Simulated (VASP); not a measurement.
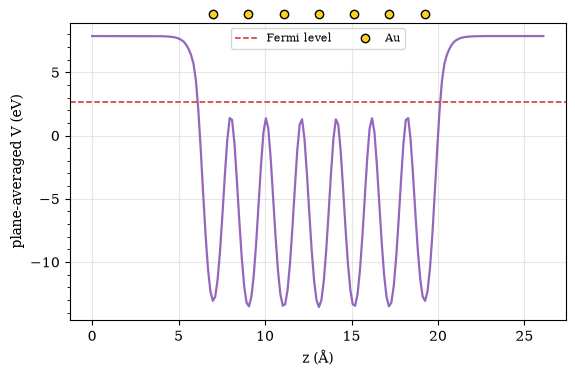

Figure. Au (slab). Plane average of the electrostatic potential energy of an electron across the slab. Circles mark the heights of the atoms.

These are results of Kohn-Sham DFT of a periodic cell, PBEsol, VASP PAW PBE potentials, recommended in VASP 6.6.1, not measurements.

Core electrons are frozen (PAW), and the valence fields are smoothed inside the atomic spheres.

### How far above the Fermi level of the calculation is the vacuum level?

5.2 eV.

### What are the slab's thickness and the vacuum gap?

The outermost nuclei are 12.2 Å apart, in 7 atomic planes; the vacuum between periodic images is 14.0 Å wide.

Timing: the VASP run behind this needed 3.8 min of wall time on one MPI rank of Intel Xeon Platinum 8488C (Sapphire Rapids). The command was `mpirun -np 1 vasp_std > vasp.out`. The host was shared with other jobs.
